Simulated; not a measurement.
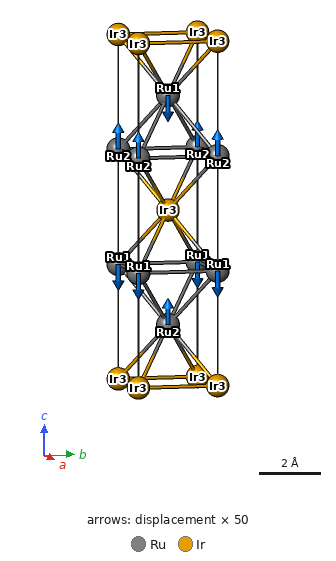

A relaxation of crystalline IrRu2 (a generated structure, set up in I4/mmm) (coarse preliminary run). The starting structure is drawn; blue arrows show the displacements (the part carried along by the change of the cell is left out), magnified 50 times.

The picture is a ball-and-stick view of the conventional cell (2 times the calculation's cell), seen slightly off an axis. Lengths and directions refer to the drawn axes.

All numbers below come from an electronic-structure code, DFT PBE, scalar-relativistic, plane waves, PAW. Set-up: plane-wave cutoff 420 eV; k-point mesh 8 × 8 × 8; occupations gaussian; smearing width 0.1 eV; no spin polarisation; cell and atoms relaxed; force threshold 0.04 eV/Å; at most 70 steps.

**Describe the change and its energy.**

Over 2 accepted moves (4 points after the start) the energy falls by 13.4 meV per atom. The largest force component goes from 0.46 to 0.012 eV/Å. The pressure goes from 9.27 to −0.11 GPa. The line search rejected the trial step at point 1 of the run. The SCF was repeated once at an unchanged geometry on a basis and grid sized afresh for the cell, which shifted the energy by 0.2 meV per atom at most. The largest moves relative to the cell, 0.018 Å, are those of Ru1 and Ru2. Ru2 goes along +c. Ir stays in place. The volume changes by +2.7 %, with a = b 2.683 → 2.701 Å (+0.7 %), c 11.382 → 11.533 Å (+1.3 %). Near-neighbour distances that change, for instance: Ru1–Ir3 2.683 → 2.722 Å, Ru1–Ru1 2.683 → 2.701 Å, Ir3–Ir3 2.683 → 2.701 Å. The space group stays I4/mmm (No. 139).

Cost: the PBE cell relaxation behind this (3 atoms in its input) needed 25 s (wall time) on one thread of AMD EPYC (Zen 3), with a peak memory of 0.4 GiB. The command was `dft run input.yaml --threads 1 --pin off --max-ram 2560MiB --backend cpu --events-out ev --progress --plain --runs-dir out`. The host was shared, so the time is rough. The program was a development build.
